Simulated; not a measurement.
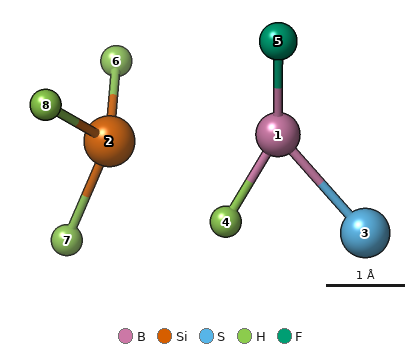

Figure 1. The starting structure (ball-and-stick view, seen at a tilt; atoms are numbered from 1 in the order of the input).

# Run report: BSiH$_{4}$SF, geometry relaxation

BSiH$_{4}$SF, computed with RKS PBE-D4/def2-SVP.

The input holds or restrains some coordinates. Figures and captions count atoms from 1; the log counts them from 0 in places.

Input file
```yaml
crystal:
  periodic: [false, false, false]
  atoms:
    - { symbol: B, position_ang: [-0.891243, 0.897124, 0.064829] }
    - { symbol: Si, position_ang: [0.670281, -0.766316, 0.150328] }
    - { symbol: S, position_ang: [-1.446466, 1.604383, -1.401457] }
    - { symbol: H, position_ang: [-0.006781, 0.630127, -0.902327] }
    - { symbol: F, position_ang: [-1.115415, 1.061904, 1.377616] }
    - { symbol: H, position_ang: [-0.242731, -1.872071, 0.598131] }
    - { symbol: H, position_ang: [1.384505, -1.179058, -1.105931] }
    - { symbol: H, position_ang: [1.647749, -0.376094, 1.21891] }
basis:
  gaussian: { orbitals: def2-SVP }
hamiltonian:
  xc: pbe
  dispersion: d4
output:
  forces: true
relax:
  f_tol: 0.02
  max_steps: 120
  constraints: [{ distance: [1, 3] }, { distance: [0, 1] }, { distance: [2, 3] }]
  escape_saddle: false
```

Launched with:
```bash
dft run input.yaml --threads 1 --pin off --max-ram 2560MiB --backend cpu --events-out ev --progress --plain --runs-dir out
```

The program's output
```
The last accepted step is kept in [file] (removed where the run ends without a failure and the disk answers)
Engine: dft, aarch64-unknown-linux-gnu
Functional definition: PBE
  parameter kappa = 0.804
  parameter beta = 0.06672455060314922
  exchange = pbe_x(kappa = kappa, mu = beta*pi^2/3)
  correlation = pbe_c(beta = beta)
935 factors; their error is unknown
mean field evaluation 1: about -22148.5011 eV, gradient 2.8e1 eV
mean field evaluation 2: about -22145.9921 eV, gradient 4.8e1 eV
mean field evaluation 4: about -22150.2870 eV, gradient 4.9e0 eV
mean field evaluation 8: about -22150.3788 eV, gradient 1.0e-1 eV
mean field evaluation 16: about -22150.3106 eV, gradient 9.2e-5 eV
mean field -22150.31055419 eV, -814.0088988466 hartree, gradient 2.9e-5 eV, S^2 0.000000; 0 other end points of the search recorded, 0 dependent functions left out
the calculation of the forces begins
reference -22150.31058492 eV, -814.0088999760 hartree; 24, 24 occupied and 60, 60 virtual orbitals, 935 factors
relax step   1: F+E_penalty+E_count = -22150.47477169 eV  Δ(F+E_penalty+E_count) = +0.000e0 eV  max|allowed force component| = 2.298e-2 eV/Å  Δτ_max = 0.0000 Å  (27 SCF iters, accepted)
  distance Si 1 - H 3 held at 1.875246 Å   reaction = +8.1346e-3 eV/Å
  distance B 0 - Si 1 held at 2.283134 Å   reaction = +8.5463e-2 eV/Å
  distance S 2 - H 3 held at 1.808590 Å   reaction = -1.0071e-1 eV/Å
these checks for a lower state are left out or cut short: starts, cluster_reference, orbital_swaps, neighbouring_geometries, increment
935 factors; their error is unknown
mean field -22150.31059826 eV, -814.0089004663 hartree, gradient 2.6e-5 eV, S^2 0.000000; 0 other end points of the search recorded, 0 dependent functions left out
the calculation of the forces begins
reference -22150.31062899 eV, -814.0089015957 hartree; 24, 24 occupied and 60, 60 virtual orbitals, 935 factors
relax step   2: F+E_penalty+E_count = -22150.47478922 eV  Δ(F+E_penalty+E_count) = -1.752e-5 eV  max|allowed force component| = 1.341e-2 eV/Å  Δτ_max = 0.0029 Å  (23 SCF iters, accepted)
  distance Si 1 - H 3 held at 1.875246 Å   reaction = +1.0537e-2 eV/Å
  distance B 0 - Si 1 held at 2.283134 Å   reaction = +7.7736e-2 eV/Å
  distance S 2 - H 3 held at 1.808590 Å   reaction = -9.9327e-2 eV/Å
935 factors; their error is unknown
mean field evaluation 32: about -22150.3783 eV, gradient 4.6e-1 eV
mean field -22150.31059826 eV, -814.0089004663 hartree, gradient 2.6e-5 eV, S^2 0.000000; 1 other end points of the search recorded, 0 dependent functions left out
the calculation of the forces begins
reference -22150.31062899 eV, -814.0089015957 hartree; 24, 24 occupied and 60, 60 virtual orbitals, 935 factors
Total energy: -22150.47481995 eV, -814.0149355020 hartree
Atom 0 at    -0.892258     0.896046     0.064291 Å, force     0.062977    -0.052339    -0.010482 eV/Å
Atom 1 at     0.670568    -0.766145     0.150298 Å, force    -0.056776     0.060352    -0.010476 eV/Å
Atom 2 at    -1.445681     1.607074    -1.400938 Å, force    -0.080498     0.053363    -0.025239 eV/Å
Atom 3 at    -0.008066     0.629386    -0.902555 Å, force     0.080013    -0.062403     0.037852 eV/Å
Atom 4 at    -1.115817     1.061131     1.377373 Å, force    -0.005425    -0.000316     0.008275 eV/Å
Atom 5 at    -0.242402    -1.871694     0.598628 Å, force     0.000780    -0.000466     0.000991 eV/Å
Atom 6 at     1.385168    -1.180459    -1.105305 Å, force     0.000055    -0.000324    -0.000432 eV/Å
Atom 7 at     1.648388    -0.375339     1.218307 Å, force    -0.001127     0.002134    -0.000489 eV/Å
Dipole moment:     0.363056    -0.331464     0.086955 e Å
```

Trajectory as extended XYZ (Å, eV, eV/Å), 2 frames, from step=1 to step=2
```
8
Properties=species:S:1:pos:R:3:forces:R:3 step=1 energy=-22150.47477
B    -0.8912    0.8971    0.0648    0.0637  -0.0670  -0.0198
Si    0.6703   -0.7663    0.1503   -0.0549   0.0659  -0.0082
S    -1.4465    1.6044   -1.4015   -0.0804   0.0596  -0.0269
H    -0.0068    0.6301   -0.9023    0.0749  -0.0623   0.0419
F    -1.1154    1.0619    1.3776   -0.0056   0.0054   0.0148
H    -0.2427   -1.8721    0.5981    0.0002   0.0004  -0.0004
H     1.3845   -1.1791   -1.1059    0.0017  -0.0024  -0.0001
H     1.6477   -0.3761    1.2189    0.0004   0.0003  -0.0014
8
Properties=species:S:1:pos:R:3:forces:R:3 step=2 energy=-22150.47479
B    -0.8923    0.8960    0.0643    0.0630  -0.0523  -0.0105
Si    0.6706   -0.7661    0.1503   -0.0568   0.0604  -0.0105
S    -1.4457    1.6071   -1.4009   -0.0805   0.0534  -0.0252
H    -0.0081    0.6294   -0.9026    0.0800  -0.0624   0.0379
F    -1.1158    1.0611    1.3774   -0.0054  -0.0003   0.0083
H    -0.2424   -1.8717    0.5986    0.0008  -0.0005   0.0010
H     1.3852   -1.1805   -1.1053    0.0001  -0.0003  -0.0004
H     1.6484   -0.3753    1.2183   -0.0011   0.0021  -0.0005
```

Key numbers

```tsv
quantity	value
outcome	converged under the restraints of the input
total energy	−22150.4748 eV
mean-field energy	−22150.3106 eV
largest force (length of the vector) at the end, held atoms and coordinates included	0.108 eV/Å
hardware	1 thread of Arm Neoverse V1, 24 GiB of memory available, shared host
wall time	7.8 s
peak memory	0.14 GiB
```
